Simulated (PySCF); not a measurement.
# NS (Mononitrogen monosulfide): UB3LYP/cc-pVTZ

What is the vertical doublet–quartet gap of NS (Mononitrogen monosulfide) at UB3LYP/cc-pVTZ? 

Program for the calculation: PySCF 2.14.0.

4 further runs of the same task are left out: 1 that didn't finish, 3 set aside as unsound or not needed. Runs told in other sessions of the task aren't counted.

### 1 The structure to begin with

NS: 2 atoms, total charge 0, spin state doublet. As SMILES, `[N]=S`. The shape is that of a GFN2-xTB optimisation.

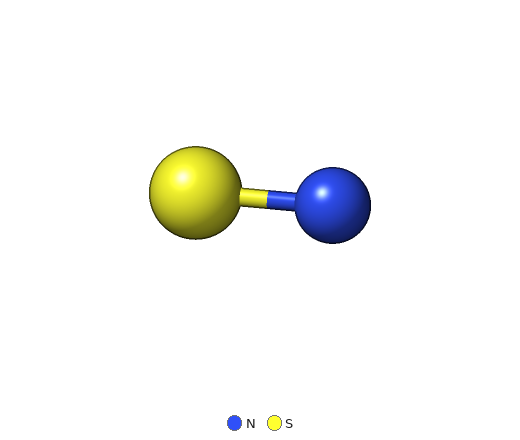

Viewed from a chosen angle; nitrogen blue, sulfur yellow.

### 2 The energy at UB3LYP/cc-pVTZ

geometry.xyz reads:

```xyz
2
NS
N      0.000000     0.000000     0.000000
S      0.000000     0.000000     1.463180
```

input.py reads:

```python
# Mononitrogen monosulfide
from pyscf import gto, dft

mol = gto.M(
    atom='geometry.xyz',
    basis='cc-pvtz',
    verbose=3,
    max_memory=1860,
    spin=1,
)

ks = dft.UKS(mol, xc='b3lyp')
ks.grids.level = 5
ks.conv_tol = 1e-10
ks.kernel()
if not ks.converged:
    ks = ks.newton().run(ks.mo_coeff, ks.mo_occ)

e_final = ks.e_tot
print('E = %.10f Eh' % e_final)
```

Started as:

```bash
OMP_NUM_THREADS=1 python input.py
```

Standard output:

```text
WARN: HOMO -0.157985738635709 >= LUMO -0.157985738635705

converged SCF energy = -452.916530786392  <S^2> = 0.75590415  2S+1 = 2.0058955
E = -452.9165307864 Eh
```

It took 6.9 s on 1 thread of Arm Neoverse V2, shared host; peak memory 0.31 GiB.

### 3 The quartet

job.py reads:

```python
from pyscf import gto, dft

molecule = gto.M(
    atom=[
    ('N', (0.000000, 0.000000, 0.000000)),
    ('S', (0.000000, 0.000000, 1.463180)),
],
    verbose=3,
    spin=3,
    charge=0,
    max_memory=1860,
    basis='cc-pvtz',
)

mf = dft.UKS(molecule, xc='b3lyp')
mf.conv_tol = 1e-10
mf.grids.level = 5
mf.kernel()
if not mf.converged:
    mf = mf.newton().run(mf.mo_coeff, mf.mo_occ)

energy = mf.e_tot
print('E = %.10f Eh' % energy)
```

Started as:

```bash
OMP_NUM_THREADS=1 python job.py
```

Standard output:

```text
WARN: HOMO -0.157985738635696 >= LUMO -0.381576107478804

WARN: HOMO -0.23083596652756 >= LUMO -0.271330926341589

WARN: HOMO -0.232777659500303 >= LUMO -0.285704499854349

WARN: HOMO -0.22506703246193 >= LUMO -0.267057782572788

WARN: HOMO -0.228556362685263 >= LUMO -0.268559781982468

WARN: HOMO -0.228071257915051 >= LUMO -0.268138395999047

WARN: HOMO -0.228225279867722 >= LUMO -0.268317598263179

WARN: HOMO -0.228198964305464 >= LUMO -0.268290647768671

WARN: HOMO -0.228195846449416 >= LUMO -0.268287292571763

WARN: HOMO -0.228193645969186 >= LUMO -0.268279355466571

WARN: HOMO -0.228193643560738 >= LUMO -0.268279171325664

WARN: HOMO -0.228193599775598 >= LUMO -0.268278764960394

converged SCF energy = -452.778137399058  <S^2> = 3.7633095  2S+1 = 4.0066492
E = -452.7781373991 Eh
```

Run time: 6.6 s. Hardware: 1 thread of Arm Neoverse V2, shared host; peak memory 0.31 GiB.

### 4 What came out

At UB3LYP/cc-pVTZ:

| quantity | value |
| --- | --- |
| doublet: total energy | -452.91653 Eh |
| doublet: dipole moment | 1.87 D |
| doublet: HOMO energy (highest over α and β) | -5.86 eV |
| doublet: LUMO energy (lowest over α and β) | -3.62 eV |
| doublet: ⟨S²⟩ | 0.756 |
| quartet: total energy | -452.77814 Eh |
| quartet: dipole moment | 0.33 D |
| quartet: HOMO energy (highest over α and β) | -6.21 eV |
| quartet: ⟨S²⟩ | 3.763 |
| vertical energy of the quartet above the doublet | 3.766 eV |

What this shows: At this shape the quartet lies 3.77 eV (87 kcal/mol) above the doublet.
